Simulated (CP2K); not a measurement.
# 67SiO₂–33Al₂O₃ (mol %) glass: distribution of bond angles

A 67SiO₂–33Al₂O₃ (mol %) glass at 2.61 g/cm³. 77 atoms were melted at 4000 K with the pair potential of Pedone and co-workers (2006) and cooled to 300 K at 60 K/ps. After that cell and atoms were relaxed with PBE in CP2K.

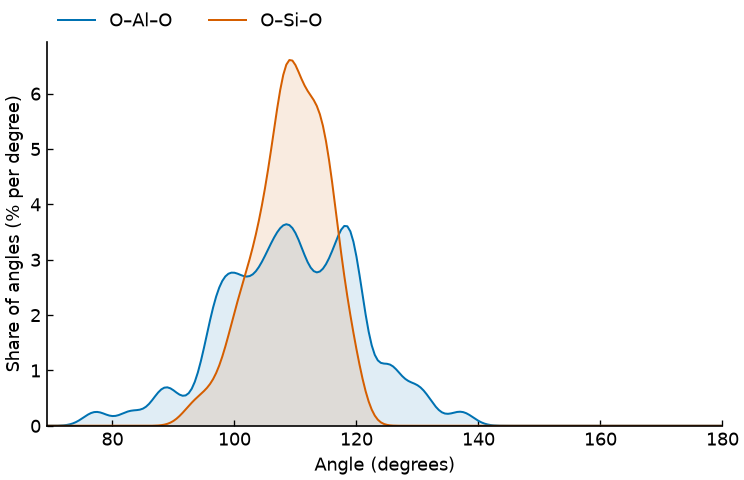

The O–Al–O angles average 109.4° with a standard deviation of 11.2°; 13 of the 14 Al atoms have four neighbours and 1 three, counted to 2.2 Å. The O–Si–O angles average 109.3° with a standard deviation of 5.8°; nearly all Si atoms have four neighbours. The curves are smoothed by 2°.

Values given without a source come from calculations.

The run (CP2K, relaxation, PBE, Al2Si2O7, 77 atoms, k-mesh 1×1×1, basis DZVP-MOLOPT-SR-GTH) took 11 min on 8 MPI ranks of Arm Neoverse N1, shared host.
